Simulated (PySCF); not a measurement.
```xyz
16
charge 0, multiplicity 1
C    -3.6173    0.7330    1.2089
C    -3.2107   -0.0592    0.2677
C    -1.7232   -0.4682   -0.1118
C    -0.5757    0.1093    0.6735
F    -0.3121    1.4141    0.3791
C     0.6534   -0.8058    0.5218
C     0.8181   -1.6944    1.6627
N     0.9109   -2.1893    2.6937
H    -2.8480    1.3142    1.7452
H    -4.7237    0.9159    1.3882
H    -4.0642   -0.4652   -0.3043
H    -1.6418   -0.1373   -1.1446
H    -1.6008   -1.5690    0.0116
H    -0.8743    0.0195    1.8124
H     1.5920   -0.1994    0.5932
H     0.4938   -1.1244   -0.6048
```

Geometry: a frame of a GFN2-xTB molecular-dynamics simulation, not a minimum.

Describe the molecule in this file.

Formula C6H8FN. SMILES: `C=CC[C@H](F)CC#N`. It has no ring. Among its groups: nitrile, alkene, C–F bond. Coordination, clear cases only: 2 C trigonal planar; 2 C tetrahedral.

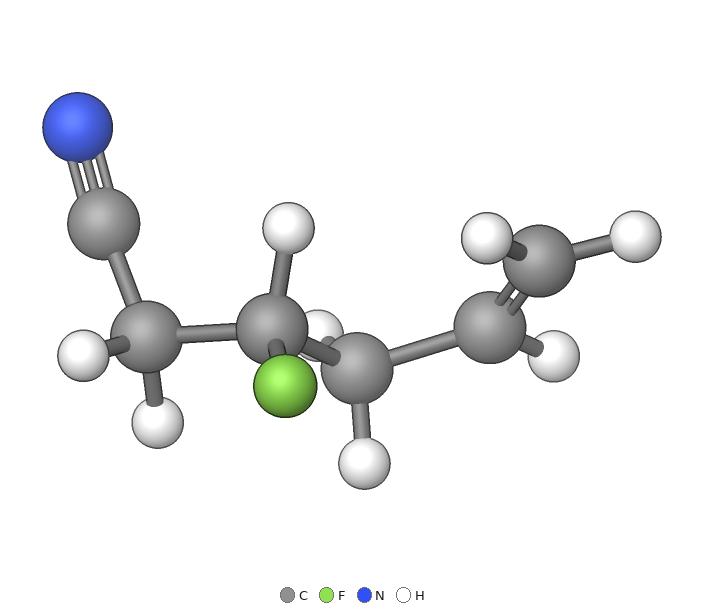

Cost: the PBE0/pcSseg-1 NMR shielding run behind this (16 atoms in its input) needed 20 s of wall time on one thread of Intel Xeon Platinum 8488C, with a peak memory of 0.9 GiB. The host was shared with other jobs.
